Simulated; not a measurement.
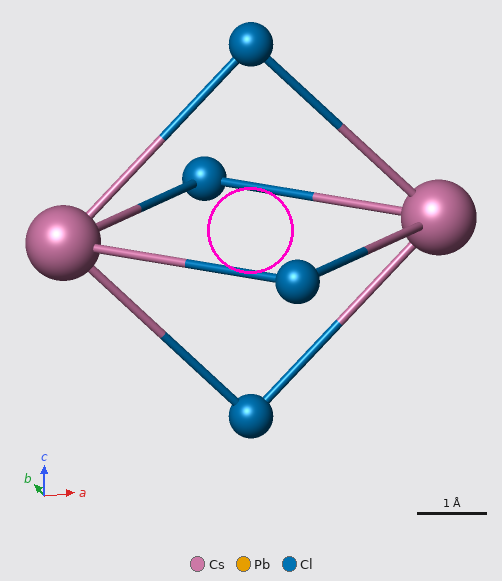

Perfect CsPbCl$_{3}$. A ball-and-stick model of the atoms within 3.8 Å of one point, seen slightly off an axis.

Method: DFT, PBEsol, PAW, plane waves. Set-up: plane-wave cutoff 420 eV; k-point mesh 1 × 1 × 1; mesh shifted by (0.25, 0.25, 0.25); no spin polarisation. Fermi-Dirac smearing of 0.01 eV. A uniform background neutralises the charged cell. The axes drawn are those of the host's conventional cell.

An extra caesium atom is put between the host's atoms (an interstitial) at the ringed place, in charge state +1. The supercell has 40 sites, and the atoms are relaxed at the host's cell.

> Predict the relaxed surroundings of the defect.

The Cs atom starts at a place that has, in the undisturbed host, about 2 Cs at 2.80 to 2.82 Å, 4 Cl at 2.81 Å around it and ends with 8 Cl at 3.33 to 3.60 Å, 2 Cs at 3.42 to 3.92 Å. Of the host's atoms, a caesium atom moves furthest from its site, by 1.71 Å. The Cs atom itself moves about 1.10 Å from where it was put, the exact value depending on how a shift of the host is counted.

The relaxed defect, seen from the same direction:

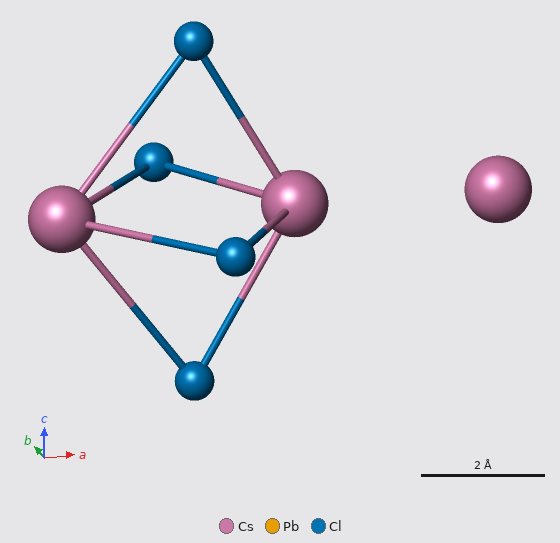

Limits of the set-up: the cell is charged, on a uniform background, and energies carry no finite-size correction.

The PBEsol relaxation behind this (41 atoms in its input) took 2.1 min on 7 threads of Arm Neoverse V2. Launch command: `dft run in.yaml --threads 7 --pin off --max-ram 13300MiB --runs-dir r --events-out ev --progress --plain`. The machine was shared with other jobs. The program was a development build.
